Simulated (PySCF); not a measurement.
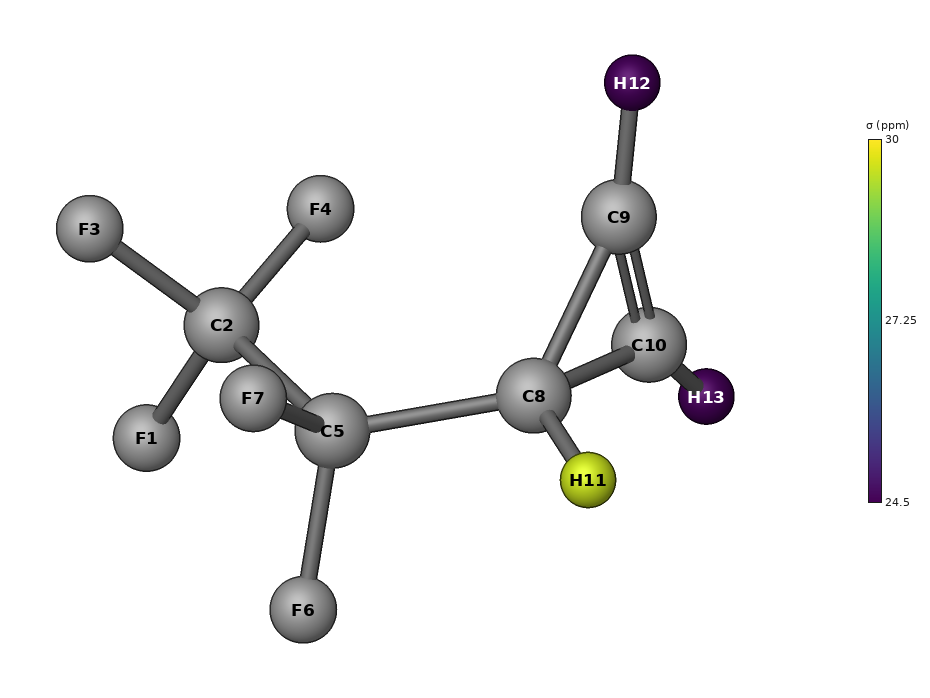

Atoms are coloured by their isotropic NMR shieldings (H only, the others grey). Geometry: an image of a reaction path computed with GFN2-xTB, not a minimum. Method: GIAO PBE0/pcSseg-1 NMR shielding, non-relativistic, gas phase (PySCF 2.14.0).

Give the isotropic NMR shieldings of the H atoms atom by atom.

```csv
atom,σ (ppm)
H11,29.53
H12,24.54
H13,24.55
```

The PBE0/pcSseg-1 NMR shielding run behind this (13 atoms in its input) took 22 s on one thread of Arm Neoverse V1, with a peak memory of 0.89 GiB. The host was shared with other jobs, which can slow a run.
